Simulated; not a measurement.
# Run report: TaCl4F, molecular dynamics (part 1 of 3)

TaCl4F, computed with RKS PBE0-D4/def2-SVP.

It belongs to a series of runs on one base structure; here: dynamics from the start.

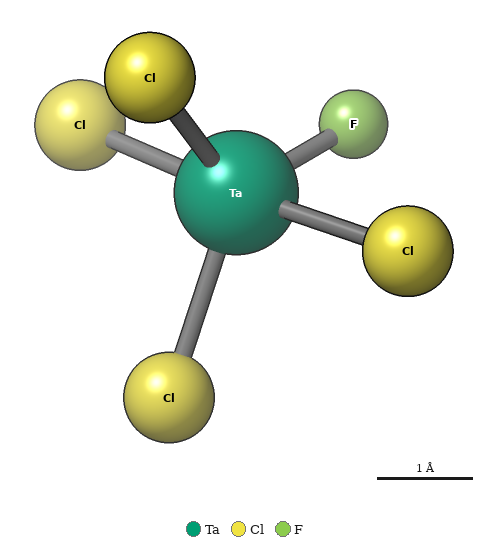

*The structure as given in the input (ball-and-stick view, seen at a tilt). Sticks mark near contacts.*

## Input file
```yaml
crystal:
  periodic: [false, false, false]
  atoms:
    - { symbol: Ta, position_ang: [0.017359, 0.030058, 0.0] }
    - { symbol: Cl, position_ang: [2.294995, 0.120797, 0.0] }
    - { symbol: Cl, position_ang: [-0.043907, -0.076062, 2.322766] }
    - { symbol: Cl, position_ang: [-0.043907, -0.076062, -2.322766] }
    - { symbol: Cl, position_ang: [-1.042894, 2.047908, 0.0] }
    - { symbol: F, position_ang: [-0.911645, -1.579039, 0.0] }
basis:
  gaussian: { orbitals: def2-SVP }
hamiltonian:
  xc: pbe0
  dispersion: d4
md:
  timestep: 1.0
  n_steps: 150
  ensemble: nvt_langevin
  temperature: 500.0
  initial_velocities: maxwell_boltzmann
  seed: 264974
  friction: 0.02
```

Hardware: 2 threads of Arm Neoverse V2, 24 GiB of memory available, shared host.

Run as:
```bash
dft run input.yaml --threads 2 --pin off --max-ram 3072MiB --backend cpu --events-out ev --progress --plain --runs-dir out
```

## Output
```
Engine: dft, aarch64-unknown-linux-gnu
Functional definition: PBE0
  parameter a = 0.25
  parameter kappa = 0.804
  parameter beta = 0.06672455060314922
  exchange = (1 - a)*pbe_x(kappa = kappa, mu = beta*pi^2/3) + a*exact_x
  correlation = pbe_c(beta = beta)
1173 factors; integrals over basis functions are off by at most 2.6e-4 eV
mean field evaluation 1: about -54326.3328 eV, gradient 4.3e1 eV
mean field evaluation 2: about -54289.8208 eV, gradient 1.5e2 eV
mean field evaluation 4: about -54330.3439 eV, gradient 3.2e0 eV
mean field evaluation 8: about -54330.4474 eV, gradient 1.0e-1 eV
mean field evaluation 16: about -54330.4474 eV, gradient 4.6e-5 eV
mean field -54330.44741061 eV, -1996.6071158400 hartree, gradient 4.6e-5 eV, S^2 0.000000; 0 other end points of the search recorded, 0 dependent functions left out
the calculation of the forces begins
reference -54330.44745669 eV, -1996.6071175333 hartree; 45, 45 occupied and 73, 73 virtual orbitals, 1173 factors
md step     0: t =     0.00 fs  T =   416.7 K  F+E_penalty+E_count = -54330.66463093 eV  E_kin = 0.323150 eV  (30 SCF iters)
these checks for a lower state are left out or cut short: starts, cluster_reference, orbital_swaps, neighbouring_geometries, increment
1173 factors; integrals over basis functions are off by at most 2.6e-4 eV
mean field -54330.44711569 eV, -1996.6071050019 hartree, gradient 1.2e-5 eV, S^2 0.000000; 0 other end points of the search recorded, 0 dependent functions left out
the calculation of the forces begins
reference -54330.44716177 eV, -1996.6071066954 hartree; 45, 45 occupied and 73, 73 virtual orbitals, 1173 factors
md step     1: t =     1.00 fs  T =   385.1 K  F+E_penalty+E_count = -54330.66429825 eV  E_kin = 0.298685 eV  (34 SCF iters)
[... from here on the SCF iterations and repeated set-up lines of each step are left out, up to the last step ...]
md step     2: t =     2.00 fs  T =   422.6 K  F+E_penalty+E_count = -54330.66322867 eV  E_kin = 0.327790 eV  (35 SCF iters)
md step     3: t =     3.00 fs  T =   397.3 K  F+E_penalty+E_count = -54330.66129122 eV  E_kin = 0.308112 eV  (35 SCF iters)
md step     4: t =     4.00 fs  T =   359.8 K  F+E_penalty+E_count = -54330.65886866 eV  E_kin = 0.279079 eV  (34 SCF iters)
md step     5: t =     5.00 fs  T =   369.0 K  F+E_penalty+E_count = -54330.65612057 eV  E_kin = 0.286143 eV  (34 SCF iters)
md step     6: t =     6.00 fs  T =   341.4 K  F+E_penalty+E_count = -54330.65259338 eV  E_kin = 0.264755 eV  (34 SCF iters)
md step     7: t =     7.00 fs  T =   333.0 K  F+E_penalty+E_count = -54330.64781601 eV  E_kin = 0.258265 eV  (35 SCF iters)
md step     8: t =     8.00 fs  T =   315.5 K  F+E_penalty+E_count = -54330.64258611 eV  E_kin = 0.244687 eV  (35 SCF iters)
md step     9: t =     9.00 fs  T =   365.6 K  F+E_penalty+E_count = -54330.63650217 eV  E_kin = 0.283532 eV  (35 SCF iters)
md step    10: t =    10.00 fs  T =   339.5 K  F+E_penalty+E_count = -54330.62895348 eV  E_kin = 0.263265 eV  (35 SCF iters)
md step    11: t =    11.00 fs  T =   321.5 K  F+E_penalty+E_count = -54330.62130588 eV  E_kin = 0.249349 eV  (34 SCF iters)
md step    12: t =    12.00 fs  T =   394.0 K  F+E_penalty+E_count = -54330.61365386 eV  E_kin = 0.305533 eV  (35 SCF iters)
md step    13: t =    13.00 fs  T =   386.1 K  F+E_penalty+E_count = -54330.60522272 eV  E_kin = 0.299450 eV  (34 SCF iters)
md step    14: t =    14.00 fs  T =   331.2 K  F+E_penalty+E_count = -54330.59684712 eV  E_kin = 0.256873 eV  (35 SCF iters)
md step    15: t =    15.00 fs  T =   313.4 K  F+E_penalty+E_count = -54330.58891779 eV  E_kin = 0.243052 eV  (35 SCF iters)
md step    16: t =    16.00 fs  T =   312.6 K  F+E_penalty+E_count = -54330.58018174 eV  E_kin = 0.242402 eV  (34 SCF iters)
md step    17: t =    17.00 fs  T =   325.2 K  F+E_penalty+E_count = -54330.57060742 eV  E_kin = 0.252218 eV  (31 SCF iters)
md step    18: t =    18.00 fs  T =   233.4 K  F+E_penalty+E_count = -54330.56041431 eV  E_kin = 0.181014 eV  (35 SCF iters)
md step    19: t =    19.00 fs  T =   193.2 K  F+E_penalty+E_count = -54330.54963673 eV  E_kin = 0.149854 eV  (35 SCF iters)
md step    20: t =    20.00 fs  T =   175.8 K  F+E_penalty+E_count = -54330.53853272 eV  E_kin = 0.136333 eV  (35 SCF iters)
md step    21: t =    21.00 fs  T =   158.1 K  F+E_penalty+E_count = -54330.52775390 eV  E_kin = 0.122632 eV  (35 SCF iters)
md step    22: t =    22.00 fs  T =   172.7 K  F+E_penalty+E_count = -54330.51868587 eV  E_kin = 0.133953 eV  (35 SCF iters)
md step    23: t =    23.00 fs  T =   192.4 K  F+E_penalty+E_count = -54330.51149487 eV  E_kin = 0.149249 eV  (35 SCF iters)
md step    24: t =    24.00 fs  T =   273.6 K  F+E_penalty+E_count = -54330.50467465 eV  E_kin = 0.212221 eV  (34 SCF iters)
md step    25: t =    25.00 fs  T =   289.9 K  F+E_penalty+E_count = -54330.49699600 eV  E_kin = 0.224848 eV  (35 SCF iters)
md step    26: t =    26.00 fs  T =   282.3 K  F+E_penalty+E_count = -54330.49161898 eV  E_kin = 0.218954 eV  (35 SCF iters)
md step    27: t =    27.00 fs  T =   240.2 K  F+E_penalty+E_count = -54330.48880959 eV  E_kin = 0.186312 eV  (34 SCF iters)
md step    28: t =    28.00 fs  T =   231.3 K  F+E_penalty+E_count = -54330.48624673 eV  E_kin = 0.179399 eV  (35 SCF iters)
md step    29: t =    29.00 fs  T =   230.4 K  F+E_penalty+E_count = -54330.48393212 eV  E_kin = 0.178714 eV  (35 SCF iters)
md step    30: t =    30.00 fs  T =   299.5 K  F+E_penalty+E_count = -54330.48222624 eV  E_kin = 0.232301 eV  (35 SCF iters)
md step    31: t =    31.00 fs  T =   313.5 K  F+E_penalty+E_count = -54330.48080385 eV  E_kin = 0.243114 eV  (35 SCF iters)
md step    32: t =    32.00 fs  T =   373.3 K  F+E_penalty+E_count = -54330.47988322 eV  E_kin = 0.289530 eV  (35 SCF iters)
md step    33: t =    33.00 fs  T =   352.9 K  F+E_penalty+E_count = -54330.48066220 eV  E_kin = 0.273716 eV  (35 SCF iters)
md step    34: t =    34.00 fs  T =   348.8 K  F+E_penalty+E_count = -54330.48287064 eV  E_kin = 0.270533 eV  (35 SCF iters)
md step    35: t =    35.00 fs  T =   348.8 K  F+E_penalty+E_count = -54330.48512807 eV  E_kin = 0.270539 eV  (30 SCF iters)
md step    36: t =    36.00 fs  T =   295.6 K  F+E_penalty+E_count = -54330.48791529 eV  E_kin = 0.229229 eV  (34 SCF iters)
md step    37: t =    37.00 fs  T =   306.7 K  F+E_penalty+E_count = -54330.49126731 eV  E_kin = 0.237865 eV  (35 SCF iters)
md step    38: t =    38.00 fs  T =   314.4 K  F+E_penalty+E_count = -54330.49564470 eV  E_kin = 0.243814 eV  (35 SCF iters)
md step    39: t =    39.00 fs  T =   294.4 K  F+E_penalty+E_count = -54330.50162352 eV  E_kin = 0.228315 eV  (34 SCF iters)
md step    40: t =    40.00 fs  T =   362.6 K  F+E_penalty+E_count = -54330.50746670 eV  E_kin = 0.281244 eV  (35 SCF iters)
md step    41: t =    41.00 fs  T =   289.2 K  F+E_penalty+E_count = -54330.51034911 eV  E_kin = 0.224274 eV  (35 SCF iters)
md step    42: t =    42.00 fs  T =   311.3 K  F+E_penalty+E_count = -54330.51078009 eV  E_kin = 0.241435 eV  (35 SCF iters)
md step    43: t =    43.00 fs  T =   300.7 K  F+E_penalty+E_count = -54330.51307949 eV  E_kin = 0.233200 eV  (35 SCF iters)
md step    44: t =    44.00 fs  T =   282.5 K  F+E_penalty+E_count = -54330.51670015 eV  E_kin = 0.219086 eV  (34 SCF iters)
md step    45: t =    45.00 fs  T =   266.8 K  F+E_penalty+E_count = -54330.51989270 eV  E_kin = 0.206946 eV  (35 SCF iters)
md step    46: t =    46.00 fs  T =   300.0 K  F+E_penalty+E_count = -54330.52296118 eV  E_kin = 0.232706 eV  (35 SCF iters)
md step    47: t =    47.00 fs  T =   333.8 K  F+E_penalty+E_count = -54330.52619615 eV  E_kin = 0.258897 eV  (35 SCF iters)
md step    48: t =    48.00 fs  T =   402.9 K  F+E_penalty+E_count = -54330.52942693 eV  E_kin = 0.312491 eV  (35 SCF iters)
md step    49: t =    49.00 fs  T =   394.5 K  F+E_penalty+E_count = -54330.53184603 eV  E_kin = 0.305991 eV  (35 SCF iters)
md step    50: t =    50.00 fs  T =   430.1 K  F+E_penalty+E_count = -54330.53311529 eV  E_kin = 0.333607 eV  (35 SCF iters)
md step    51: t =    51.00 fs  T =   422.2 K  F+E_penalty+E_count = -54330.53282075 eV  E_kin = 0.327437 eV  (35 SCF iters)
md step    52: t =    52.00 fs  T =   388.2 K  F+E_penalty+E_count = -54330.53169392 eV  E_kin = 0.301066 eV  (35 SCF iters)
md step    53: t =    53.00 fs  T =   352.7 K  F+E_penalty+E_count = -54330.53057700 eV  E_kin = 0.273563 eV  (31 SCF iters)
md step    54: t =    54.00 fs  T =   396.6 K  F+E_penalty+E_count = -54330.52989103 eV  E_kin = 0.307609 eV  (35 SCF iters)
md step    55: t =    55.00 fs  T =   374.8 K  F+E_penalty+E_count = -54330.52889533 eV  E_kin = 0.290690 eV  (35 SCF iters)
md step    56: t =    56.00 fs  T =   422.0 K  F+E_penalty+E_count = -54330.52642867 eV  E_kin = 0.327319 eV  (35 SCF iters)
md step    57: t =    57.00 fs  T =   451.2 K  F+E_penalty+E_count = -54330.52294272 eV  E_kin = 0.349964 eV  (35 SCF iters)
md step    58: t =    58.00 fs  T =   488.1 K  F+E_penalty+E_count = -54330.51920429 eV  E_kin = 0.378549 eV  (35 SCF iters)
md step    59: t =    59.00 fs  T =   469.1 K  F+E_penalty+E_count = -54330.51487722 eV  E_kin = 0.363846 eV  (35 SCF iters)
md step    60: t =    60.00 fs  T =   423.2 K  F+E_penalty+E_count = -54330.51002620 eV  E_kin = 0.328197 eV  (35 SCF iters)
md step    61: t =    61.00 fs  T =   423.7 K  F+E_penalty+E_count = -54330.50513125 eV  E_kin = 0.328643 eV  (35 SCF iters)
md step    62: t =    62.00 fs  T =   367.8 K  F+E_penalty+E_count = -54330.50077246 eV  E_kin = 0.285268 eV  (35 SCF iters)
md step    63: t =    63.00 fs  T =   397.8 K  F+E_penalty+E_count = -54330.49710365 eV  E_kin = 0.308530 eV  (35 SCF iters)
md step    64: t =    64.00 fs  T =   361.5 K  F+E_penalty+E_count = -54330.49435734 eV  E_kin = 0.280374 eV  (35 SCF iters)
md step    65: t =    65.00 fs  T =   359.0 K  F+E_penalty+E_count = -54330.49154585 eV  E_kin = 0.278420 eV  (34 SCF iters)
md step    66: t =    66.00 fs  T =   408.5 K  F+E_penalty+E_count = -54330.48740975 eV  E_kin = 0.316782 eV  (35 SCF iters)
md step    67: t =    67.00 fs  T =   383.1 K  F+E_penalty+E_count = -54330.48143024 eV  E_kin = 0.297099 eV  (35 SCF iters)
md step    68: t =    68.00 fs  T =   358.8 K  F+E_penalty+E_count = -54330.47422283 eV  E_kin = 0.278248 eV  (34 SCF iters)
md step    69: t =    69.00 fs  T =   333.6 K  F+E_penalty+E_count = -54330.46694194 eV  E_kin = 0.258694 eV  (35 SCF iters)
md step    70: t =    70.00 fs  T =   361.5 K  F+E_penalty+E_count = -54330.45890732 eV  E_kin = 0.280370 eV  (35 SCF iters)
md step    71: t =    71.00 fs  T =   389.8 K  F+E_penalty+E_count = -54330.45076234 eV  E_kin = 0.302317 eV  (30 SCF iters)
md step    72: t =    72.00 fs  T =   401.9 K  F+E_penalty+E_count = -54330.44340779 eV  E_kin = 0.311730 eV  (34 SCF iters)
md step    73: t =    73.00 fs  T =   345.1 K  F+E_penalty+E_count = -54330.43634161 eV  E_kin = 0.267650 eV  (35 SCF iters)
md step    74: t =    74.00 fs  T =   251.9 K  F+E_penalty+E_count = -54330.43048612 eV  E_kin = 0.195352 eV  (35 SCF iters)
md step    75: t =    75.00 fs  T =   252.4 K  F+E_penalty+E_count = -54330.42671837 eV  E_kin = 0.195720 eV  (34 SCF iters)
md step    76: t =    76.00 fs  T =   268.4 K  F+E_penalty+E_count = -54330.42505166 eV  E_kin = 0.208190 eV  (35 SCF iters)
md step    77: t =    77.00 fs  T =   304.0 K  F+E_penalty+E_count = -54330.42510325 eV  E_kin = 0.235808 eV  (35 SCF iters)
md step    78: t =    78.00 fs  T =   276.2 K  F+E_penalty+E_count = -54330.42441566 eV  E_kin = 0.214178 eV  (35 SCF iters)
md step    79: t =    79.00 fs  T =   251.7 K  F+E_penalty+E_count = -54330.42402342 eV  E_kin = 0.195196 eV  (35 SCF iters)
md step    80: t =    80.00 fs  T =   219.0 K  F+E_penalty+E_count = -54330.42464463 eV  E_kin = 0.169852 eV  (35 SCF iters)
md step    81: t =    81.00 fs  T =   269.4 K  F+E_penalty+E_count = -54330.42473462 eV  E_kin = 0.208958 eV  (35 SCF iters)
md step    82: t =    82.00 fs  T =   312.5 K  F+E_penalty+E_count = -54330.42531847 eV  E_kin = 0.242371 eV  (35 SCF iters)
md step    83: t =    83.00 fs  T =   295.4 K  F+E_penalty+E_count = -54330.42718159 eV  E_kin = 0.229074 eV  (35 SCF iters)
md step    84: t =    84.00 fs  T =   331.9 K  F+E_penalty+E_count = -54330.42998286 eV  E_kin = 0.257429 eV  (35 SCF iters)
md step    85: t =    85.00 fs  T =   370.2 K  F+E_penalty+E_count = -54330.43271330 eV  E_kin = 0.287107 eV  (35 SCF iters)
md step    86: t =    86.00 fs  T =   326.3 K  F+E_penalty+E_count = -54330.43465931 eV  E_kin = 0.253101 eV  (35 SCF iters)
md step    87: t =    87.00 fs  T =   299.3 K  F+E_penalty+E_count = -54330.43660719 eV  E_kin = 0.232158 eV  (35 SCF iters)
md step    88: t =    88.00 fs  T =   264.6 K  F+E_penalty+E_count = -54330.43892930 eV  E_kin = 0.205214 eV  (35 SCF iters)
md step    89: t =    89.00 fs  T =   328.3 K  F+E_penalty+E_count = -54330.44054197 eV  E_kin = 0.254596 eV  (30 SCF iters)
md step    90: t =    90.00 fs  T =   384.8 K  F+E_penalty+E_count = -54330.44071508 eV  E_kin = 0.298454 eV  (35 SCF iters)
md step    91: t =    91.00 fs  T =   388.7 K  F+E_penalty+E_count = -54330.43832821 eV  E_kin = 0.301498 eV  (34 SCF iters)
md step    92: t =    92.00 fs  T =   369.4 K  F+E_penalty+E_count = -54330.43508974 eV  E_kin = 0.286487 eV  (35 SCF iters)
md step    93: t =    93.00 fs  T =   290.3 K  F+E_penalty+E_count = -54330.43227132 eV  E_kin = 0.225141 eV  (35 SCF iters)
md step    94: t =    94.00 fs  T =   287.3 K  F+E_penalty+E_count = -54330.42951223 eV  E_kin = 0.222857 eV  (35 SCF iters)
md step    95: t =    95.00 fs  T =   338.3 K  F+E_penalty+E_count = -54330.42738334 eV  E_kin = 0.262352 eV  (35 SCF iters)
md step    96: t =    96.00 fs  T =   375.2 K  F+E_penalty+E_count = -54330.42554948 eV  E_kin = 0.290976 eV  (35 SCF iters)
md step    97: t =    97.00 fs  T =   342.9 K  F+E_penalty+E_count = -54330.42447763 eV  E_kin = 0.265972 eV  (35 SCF iters)
md step    98: t =    98.00 fs  T =   355.1 K  F+E_penalty+E_count = -54330.42401806 eV  E_kin = 0.275394 eV  (34 SCF iters)
md step    99: t =    99.00 fs  T =   379.2 K  F+E_penalty+E_count = -54330.42521387 eV  E_kin = 0.294110 eV  (35 SCF iters)
md step   100: t =   100.00 fs  T =   443.2 K  F+E_penalty+E_count = -54330.42681520 eV  E_kin = 0.343762 eV  (35 SCF iters)
md step   101: t =   101.00 fs  T =   441.5 K  F+E_penalty+E_count = -54330.42532676 eV  E_kin = 0.342432 eV  (35 SCF iters)
md step   102: t =   102.00 fs  T =   453.1 K  F+E_penalty+E_count = -54330.42254232 eV  E_kin = 0.351384 eV  (35 SCF iters)
md step   103: t =   103.00 fs  T =   417.0 K  F+E_penalty+E_count = -54330.42057784 eV  E_kin = 0.323427 eV  (35 SCF iters)
md step   104: t =   104.00 fs  T =   375.2 K  F+E_penalty+E_count = -54330.41855712 eV  E_kin = 0.291018 eV  (35 SCF iters)
md step   105: t =   105.00 fs  T =   421.0 K  F+E_penalty+E_count = -54330.41522587 eV  E_kin = 0.326485 eV  (35 SCF iters)
md step   106: t =   106.00 fs  T =   413.2 K  F+E_penalty+E_count = -54330.41289967 eV  E_kin = 0.320485 eV  (34 SCF iters)
md step   107: t =   107.00 fs  T =   473.6 K  F+E_penalty+E_count = -54330.41208345 eV  E_kin = 0.367284 eV  (31 SCF iters)
md step   108: t =   108.00 fs  T =   487.2 K  F+E_penalty+E_count = -54330.41215162 eV  E_kin = 0.377889 eV  (35 SCF iters)
md step   109: t =   109.00 fs  T =   472.1 K  F+E_penalty+E_count = -54330.41319035 eV  E_kin = 0.366157 eV  (34 SCF iters)
md step   110: t =   110.00 fs  T =   482.3 K  F+E_penalty+E_count = -54330.41258906 eV  E_kin = 0.374071 eV  (35 SCF iters)
md step   111: t =   111.00 fs  T =   396.3 K  F+E_penalty+E_count = -54330.41192877 eV  E_kin = 0.307326 eV  (35 SCF iters)
md step   112: t =   112.00 fs  T =   380.9 K  F+E_penalty+E_count = -54330.41198927 eV  E_kin = 0.295415 eV  (35 SCF iters)
md step   113: t =   113.00 fs  T =   406.6 K  F+E_penalty+E_count = -54330.41457498 eV  E_kin = 0.315327 eV  (35 SCF iters)
md step   114: t =   114.00 fs  T =   462.4 K  F+E_penalty+E_count = -54330.42020897 eV  E_kin = 0.358603 eV  (35 SCF iters)
md step   115: t =   115.00 fs  T =   498.0 K  F+E_penalty+E_count = -54330.42626203 eV  E_kin = 0.386209 eV  (35 SCF iters)
md step   116: t =   116.00 fs  T =   443.8 K  F+E_penalty+E_count = -54330.43290369 eV  E_kin = 0.344207 eV  (35 SCF iters)
md step   117: t =   117.00 fs  T =   418.3 K  F+E_penalty+E_count = -54330.44073749 eV  E_kin = 0.324439 eV  (35 SCF iters)
md step   118: t =   118.00 fs  T =   433.6 K  F+E_penalty+E_count = -54330.45175526 eV  E_kin = 0.336263 eV  (35 SCF iters)
md step   119: t =   119.00 fs  T =   520.1 K  F+E_penalty+E_count = -54330.46483552 eV  E_kin = 0.403398 eV  (35 SCF iters)
md step   120: t =   120.00 fs  T =   499.3 K  F+E_penalty+E_count = -54330.47585370 eV  E_kin = 0.387261 eV  (34 SCF iters)
md step   121: t =   121.00 fs  T =   478.0 K  F+E_penalty+E_count = -54330.48404869 eV  E_kin = 0.370703 eV  (35 SCF iters)
md step   122: t =   122.00 fs  T =   460.7 K  F+E_penalty+E_count = -54330.48827588 eV  E_kin = 0.357275 eV  (35 SCF iters)
md step   123: t =   123.00 fs  T =   441.9 K  F+E_penalty+E_count = -54330.48844544 eV  E_kin = 0.342685 eV  (35 SCF iters)
md step   124: t =   124.00 fs  T =   329.2 K  F+E_penalty+E_count = -54330.48699998 eV  E_kin = 0.255299 eV  (35 SCF iters)
md step   125: t =   125.00 fs  T =   274.4 K  F+E_penalty+E_count = -54330.48653348 eV  E_kin = 0.212848 eV  (30 SCF iters)
md step   126: t =   126.00 fs  T =   239.8 K  F+E_penalty+E_count = -54330.48696422 eV  E_kin = 0.185994 eV  (35 SCF iters)
md step   127: t =   127.00 fs  T =   294.4 K  F+E_penalty+E_count = -54330.48824649 eV  E_kin = 0.228294 eV  (34 SCF iters)
md step   128: t =   128.00 fs  T =   242.6 K  F+E_penalty+E_count = -54330.49036494 eV  E_kin = 0.188124 eV  (36 SCF iters)
md step   129: t =   129.00 fs  T =   170.1 K  F+E_penalty+E_count = -54330.49147832 eV  E_kin = 0.131911 eV  (36 SCF iters)
md step   130: t =   130.00 fs  T =   174.3 K  F+E_penalty+E_count = -54330.49232102 eV  E_kin = 0.135202 eV  (35 SCF iters)
md step   131: t =   131.00 fs  T =   288.2 K  F+E_penalty+E_count = -54330.49421698 eV  E_kin = 0.223530 eV  (35 SCF iters)
md step   132: t =   132.00 fs  T =   311.9 K  F+E_penalty+E_count = -54330.49610153 eV  E_kin = 0.241864 eV  (35 SCF iters)
md step   133: t =   133.00 fs  T =   252.3 K  F+E_penalty+E_count = -54330.49848739 eV  E_kin = 0.195642 eV  (35 SCF iters)
md step   134: t =   134.00 fs  T =   222.8 K  F+E_penalty+E_count = -54330.50265062 eV  E_kin = 0.172832 eV  (35 SCF iters)
md step   135: t =   135.00 fs  T =   233.3 K  F+E_penalty+E_count = -54330.50756003 eV  E_kin = 0.180905 eV  (35 SCF iters)
md step   136: t =   136.00 fs  T =   243.1 K  F+E_penalty+E_count = -54330.51180975 eV  E_kin = 0.188553 eV  (34 SCF iters)
md step   137: t =   137.00 fs  T =   242.3 K  F+E_penalty+E_count = -54330.51655394 eV  E_kin = 0.187915 eV  (35 SCF iters)
md step   138: t =   138.00 fs  T =   278.0 K  F+E_penalty+E_count = -54330.52194654 eV  E_kin = 0.215618 eV  (35 SCF iters)
md step   139: t =   139.00 fs  T =   295.3 K  F+E_penalty+E_count = -54330.52717192 eV  E_kin = 0.229034 eV  (35 SCF iters)
md step   140: t =   140.00 fs  T =   369.2 K  F+E_penalty+E_count = -54330.53226639 eV  E_kin = 0.286361 eV  (34 SCF iters)
md step   141: t =   141.00 fs  T =   441.1 K  F+E_penalty+E_count = -54330.53699308 eV  E_kin = 0.342068 eV  (35 SCF iters)
md step   142: t =   142.00 fs  T =   455.0 K  F+E_penalty+E_count = -54330.54216790 eV  E_kin = 0.352892 eV  (35 SCF iters)
md step   143: t =   143.00 fs  T =   466.4 K  F+E_penalty+E_count = -54330.54818877 eV  E_kin = 0.361712 eV  (30 SCF iters)
md step   144: t =   144.00 fs  T =   441.9 K  F+E_penalty+E_count = -54330.55402322 eV  E_kin = 0.342737 eV  (35 SCF iters)
md step   145: t =   145.00 fs  T =   446.5 K  F+E_penalty+E_count = -54330.55843682 eV  E_kin = 0.346326 eV  (35 SCF iters)
md step   146: t =   146.00 fs  T =   416.0 K  F+E_penalty+E_count = -54330.56086810 eV  E_kin = 0.322603 eV  (35 SCF iters)
md step   147: t =   147.00 fs  T =   467.4 K  F+E_penalty+E_count = -54330.56274796 eV  E_kin = 0.362479 eV  (35 SCF iters)
md step   148: t =   148.00 fs  T =   412.2 K  F+E_penalty+E_count = -54330.56384145 eV  E_kin = 0.319723 eV  (35 SCF iters)
```
